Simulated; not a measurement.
# Au/SiC/Ag, plane by plane

A film of SiC between Au and Ag, with empty space beyond the electrodes. The atoms were relaxed with PBE.

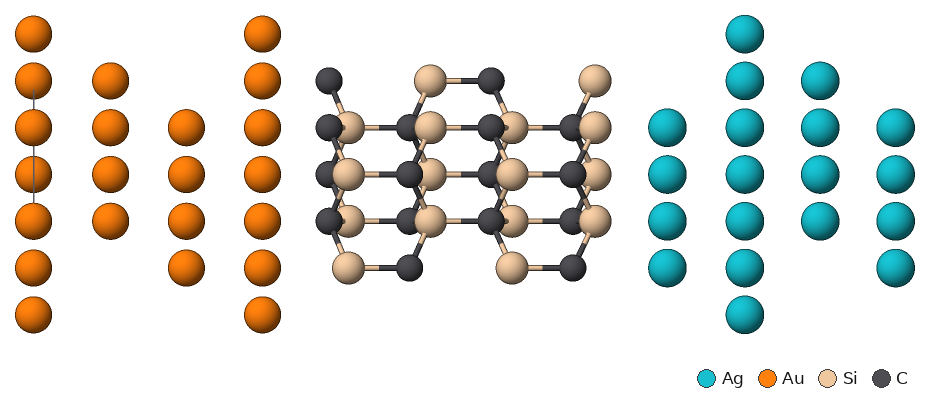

SiC has the wurtzite structure here. Left to right the picture shows four planes of Au, eight planes that each hold Si or C, and four planes of Ag. From its first to its last plane the SiC film measures 8.36 Å. Next to it the electrodes' nearest planes stand 2.09 Å away on the left and 2.28 Å on the right. To share one net in the plane, the materials are stretched (+) or compressed (−) along the interface: SiC by −4.8 % and Ag by +0.3 %.

```
plane  atoms  distance to the next (Å)
    1   1 Au                      2.42
    2   1 Au                      2.38
    3   1 Au                      2.39
    4   1 Au                      2.09
    5    1 C                      0.61
    6   1 Si                      1.92
    7    1 C                      0.66
    8   1 Si                      1.91
    9    1 C                      0.66
   10   1 Si                      1.91
   11    1 C                      0.70
   12   1 Si                      2.28
   13   1 Ag                      2.44
   14   1 Ag                      2.37
   15   1 Ag                      2.37
   16   1 Ag
```

Cost of the run (relaxation of atoms, PBE, SiAgAuC, 16 atoms, k-mesh 12×12×1, cutoff 420 eV): 1.9 min of wall time on 4 threads of Arm Neoverse V1, shared host.
